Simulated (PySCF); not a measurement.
## Run report: Ag, atomic calculation

- system: Ag, configuration 1s2 2s2 2p6 3s2 3p6 3d10 4s2 4p6 4d10 5s1, multiplicity 2.
- method: unrestricted HF, jorge-DZP-DKH, non-relativistic, point nucleus (PySCF)

### Outcome

```
                                             quantity                                                                 value
                                              outcome                                                             converged
                                         total energy                                                    −5159.6885 hartree
                                       kinetic energy                                                     5110.3897 hartree
−E/T (1 by the virial theorem at the basis-set limit)                                                                1.0096
                                                 ⟨S²⟩                                                                 0.751
                                       SCF iterations                                                                     1
                                             hardware  1 thread of Arm Neoverse V2, 23 GiB of memory available, shared host
```

### What is odd here

The input is odd on purpose: basis contracted for another Hamiltonian. The program ran to the end. Its numbers are those of this setting; this run alone doesn't show how far the oddity moves them. Relativity is left out, which matters for an atom this heavy.

### The input
```python
from pyscf import gto, scf, dft, mp, cc
import basis_set_exchange as bse
mol = gto.M(atom="Ag 0 0 0", charge=0, spin=1, symmetry="D2h",
            basis=gto.basis.parse(bse.get_basis("jorge-DZP-DKH", elements=["Ag"], fmt="nwchem", header=False)))
mf = scf.UHF(mol)
mf.irrep_nelec = {'Ag': (9, 8), 'B1g': (2, 2), 'B2g': (2, 2), 'B3g': (2, 2), 'B1u': (3, 3), 'B2u': (3, 3), 'B3u': (3, 3)}
mf.kernel()
```

The script is an equivalent of what the driver set up; the driver started from orbitals of its own, so the log can be shorter than this script's would be, and it computed the properties (radii, ⟨L²⟩, response) afterwards. It held the occupations shell by shell, which the script's counts by irreducible representation don't always enforce.

The run was one of a batch that the task file lists, launched with:
```bash
OMP_NUM_THREADS=1 python <driver script> TASK.json OUT
```

### Output (extracts)
```
damping factor = 0
level_shift factor = 0
DIIS = <class 'pyscf.scf.diis.CDIIS'>
diis_start_cycle = 1
diis_space = 10
diis_damp = 0
SCF conv_tol = 1e-09
SCF conv_tol_grad = None
number electrons alpha = 24  beta = 23
cycle= 1 E= -5159.68851277528  delta_E= 1.82e-12  |g|= 5.66e-07  |ddm|= 5.03e-06
converged SCF energy = -5159.68851277528  <S^2> = 0.75051729  2S+1 = 2.0005172
```

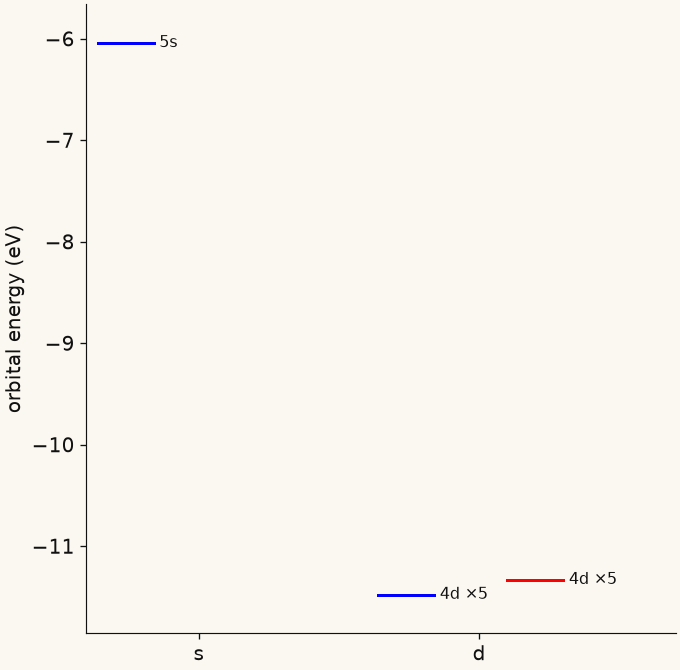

*Orbital energies of the mean field, from the top down to −11.5 eV, by angular momentum, α spin at the left of each column and β at the right; ×n counts the orbitals under one label.*

The highest filled orbital is 5s α at −6.04 eV, the lowest empty one s β at 0.340 eV.

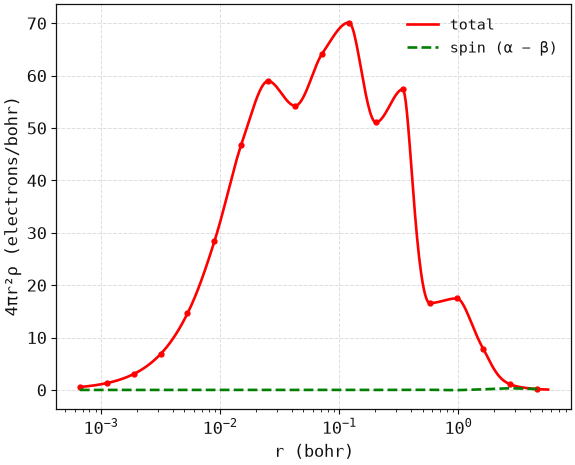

*Spherically averaged radial density 4πr²ρ of the mean field and its spin part; markers are the stored points, which are sparse, and the line is a monotone interpolation between them.*

The largest stored value is 70.1 electrons/bohr at r = 0.12 bohr. Root-mean-square radii of the shells: 3p 0.399, 3s 0.403, 4s 0.975, 4p 1.06, 4d 1.55, 5s 3.91 bohr.

Time and hardware: the PySCF run behind this took 0.12 s of wall time on one thread of Arm Neoverse V2. The machine was shared with other jobs. Work shared with other runs, such as the integrals, isn't counted.
